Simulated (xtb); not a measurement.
# C4H12OS4W− ([WO(SMe)4]-): GFN2-xTB (GBSA ch2cl2, surface grid tight)

Wanted: a structure relaxation of C4H12OS4W− ([WO(SMe)4]-). 

Program for the calculation: xtb 6.7.1 later snapshot.

2 further runs of the same task are left out: 2 set aside as unsound or not needed.

**1. The structure to begin with**

The species is C4H12OS4W− (22 atoms), meant as a doublet with charge -1. As SMILES, `C[S][W-](=[O])([S]C)([S]C)[S]C`. The shape was relaxed beforehand at GFN2-xTB. This is one conformer, not always the lowest. The run starts from this shape.

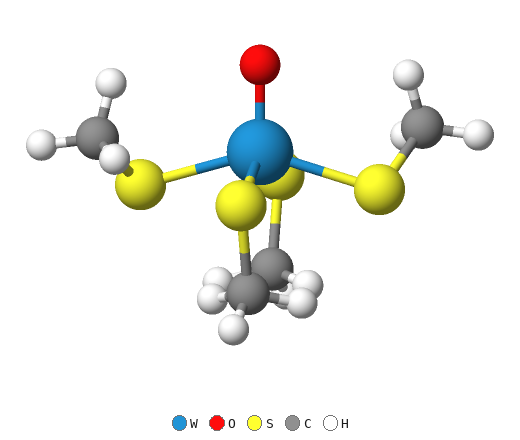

The structure, seen from a chosen angle (tungsten blue, oxygen red, sulfur yellow, carbon grey, hydrogen white).

**2. A structure relaxation at GFN2-xTB (GBSA ch2cl2, surface grid tight)**

xcontrol

```
$gbsa
   gbsagrid=tight
$end
```

start.xyz

```xyz
22
start
W     -0.02170     0.00124     0.86820
O     -0.06426     0.00408     2.55578
S      2.29897    -0.58167     0.17968
C      1.88570    -0.40393    -1.59333
H      1.00435    -1.01269    -1.82764
H      2.73658    -0.76698    -2.16718
H      1.71644     0.65152    -1.82167
S      0.58706     2.25481     0.19785
C     -0.58638     3.19758     1.22348
H     -1.60336     2.96780     0.90722
H     -0.37346     4.25676     1.08873
H     -0.43809     2.90797     2.26312
S     -2.30469     0.58197     0.06176
C     -1.80211     0.40089    -1.68772
H     -0.91096     1.01050    -1.87861
H     -2.62348     0.76134    -2.30461
H     -1.62005    -0.65481    -1.90488
S     -0.59592    -2.25445     0.17446
C      0.52275    -3.19569     1.26071
H      1.55473    -2.95826     1.00423
H      0.32446    -4.25540     1.10882
H      0.31345    -2.91263     2.29159
```

Started as:

```bash
$ xtb start.xyz --gbsa ch2cl2 -o -c -1 --uhf 1 --gfn 2 -I xcontrol > run.log 2> xtb.err
```

What it wrote:

```text
* xtb version 6.7.1
[...]
      * Solvation model:               GBSA
        Solvent                        ch2cl2
[...]
        Solvent mass                       8.4930E+01 g/mol
[...]
          :  # basis functions                  82          :
[...]
          :  # electrons                        65          :
[...]
          :  Hamiltonian                  GFN2-xTB          :
[...]
          :  net charge                         -1          :
          :  unpaired electrons                  1          :
[...]
   *** convergence criteria satisfied after 23 iterations ***
[...]
   *** GEOMETRY OPTIMIZATION CONVERGED AFTER 18 ITERATIONS ***
[...]
   *** convergence criteria satisfied after 4 iterations ***
[...]
         ::                     SUMMARY                     ::
         :::::::::::::::::::::::::::::::::::::::::::::::::::::
         :: total energy             -34.645827192419 Eh    ::
         :: w/o Gsasa/hb/shift       -34.630817498838 Eh    ::
         :: gradient norm              0.000484649666 Eh/a0 ::
         :: HOMO-LUMO gap              1.161440441691 eV    ::
         ::.................................................::
         :: SCC energy               -34.906661960016 Eh    ::
         :: -> isotropic ES            0.158507493649 Eh    ::
         :: -> anisotropic ES         -0.023691850446 Eh    ::
         :: -> anisotropic XC          0.017835174501 Eh    ::
         :: -> dispersion             -0.029182872235 Eh    ::
         :: -> Gsolv                  -0.103949900741 Eh    ::
         ::    -> Gelec               -0.088940207160 Eh    ::
         ::    -> Gsasa               -0.019450522754 Eh    ::
         ::    -> Ghb                  0.000000000000 Eh    ::
         ::    -> Gshift               0.004440829173 Eh    ::
[...]
        33        1.0000           -0.2977994              -8.1035 (HOMO)
        34                         -0.2551172              -6.9421 (LUMO)
[...]
     #   Z          covCN         q      C6AA      α(0)
     1  74          4.583     0.676   440.655    46.298
     2   8          0.830    -0.618    26.579     6.911
     3  16          1.911    -0.439   160.613    21.330
     4   6          3.761    -0.018    20.950     6.525
     5   1          0.924     0.075     2.036     2.231
     6   1          0.925     0.087     1.912     2.162
     7   1          0.924     0.068     2.102     2.267
     8  16          1.922    -0.453   161.280    21.375
     9   6          3.745    -0.012    20.853     6.514
    10   1          0.925     0.063     2.161     2.299
    11   1          0.925     0.066     2.130     2.282
    12   1          0.925     0.035     2.518     2.481
    13  16          1.910    -0.440   160.627    21.331
    14   6          3.761    -0.018    20.949     6.525
[...]
          | TOTAL ENERGY              -34.645827192419 Eh   |
          | GRADIENT NORM               0.000484649666 Eh/α |
          | HOMO-LUMO GAP               1.161440441691 eV   |
           -------------------------------------------------
[...]
```

Standard error:

```text
normal termination of xtb
```

Wall time 0.46 s (1 thread of Arm Neoverse V2, shared host).

The path in brief:

```
step  energy from the first frame kept (eV)
   0                                 0.0000
   1                                -0.0004
   2                                -0.0168
   3                                -0.0179
   4                                -0.0191
   5                                -0.0197
   6                                -0.0199
   7                                -0.0209
   8                                -0.0220
   9                                -0.0229
  10                                -0.0238
  11                                -0.0247
  12                                -0.0254
  13                                -0.0250
  14                                -0.0264
  15                                -0.0266
  16                                -0.0267
  17                                -0.0268
```

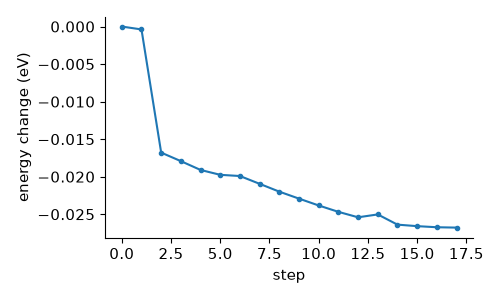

Energy along the run.

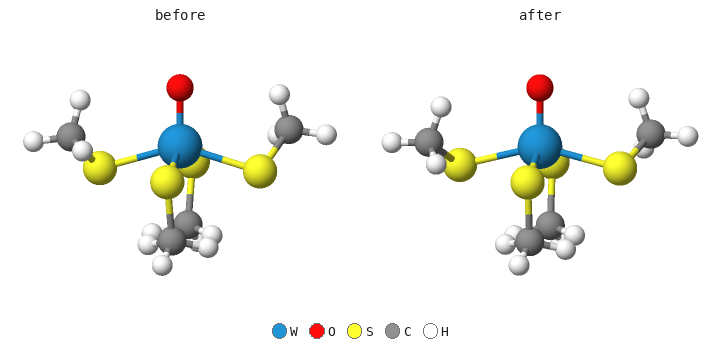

Before and after, at one scale.

After the run. Some bond lengths: W1–O2 1.698 Å, W1–S3 2.464 Å, S3–C4 1.839 Å, W1–S8 2.410 Å, S8–C9 1.827 Å, W1–S13 2.465 Å, S13–C14 1.839 Å, W1–S18 2.410 Å, S18–C19 1.827 Å, C4–H5 1.097 Å, C4–H6 1.087 Å, C4–H7 1.093 Å, C9–H10 1.088 Å, C9–H11 1.087 Å, C9–H12 1.091 Å, C14–H15 1.097 Å. Some angles: O2–W1–S3 107.6°, O2–W1–S8 104.0°, O2–W1–S13 107.6°, O2–W1–S18 104.0°, S3–W1–S8 84.0°, S3–W1–S13 144.8°, S3–W1–S18 87.5°, S8–W1–S13 87.6°, S8–W1–S18 152.0°, S13–W1–S18 84.1°.

**3. Summary of results**

At GFN2-xTB (GBSA ch2cl2, surface grid tight):

| quantity | value |
| --- | --- |
| total energy at the end | -34.64583 Eh |
| HOMO energy (partly filled) | -8.10 eV |
| LUMO energy | -6.94 eV |
| dispersion energy | -76.62 kJ/mol |
| solvent term in the energy | -272.9 kJ/mol |
| mean polarisability (D4 model) | 192.1 bohr³ |

At the final geometry: Some bond lengths: W1–O2 1.698 Å, W1–S3 2.464 Å, S3–C4 1.839 Å, W1–S8 2.410 Å, S8–C9 1.827 Å, W1–S13 2.465 Å, S13–C14 1.839 Å, W1–S18 2.410 Å, S18–C19 1.827 Å, C4–H5 1.097 Å, C4–H6 1.087 Å, C4–H7 1.093 Å, C9–H10 1.088 Å, C9–H11 1.087 Å, C9–H12 1.091 Å, C14–H15 1.097 Å. Some angles: O2–W1–S3 107.6°, O2–W1–S8 104.0°, O2–W1–S13 107.6°, O2–W1–S18 104.0°, S3–W1–S8 84.0°, S3–W1–S13 144.8°, S3–W1–S18 87.5°, S8–W1–S13 87.6°, S8–W1–S18 152.0°, S13–W1–S18 84.1°. The optimisation took 18 steps and changed the energy by -0.027 eV. Mulliken charges run from -0.62 on O2 to +0.68 on W1.
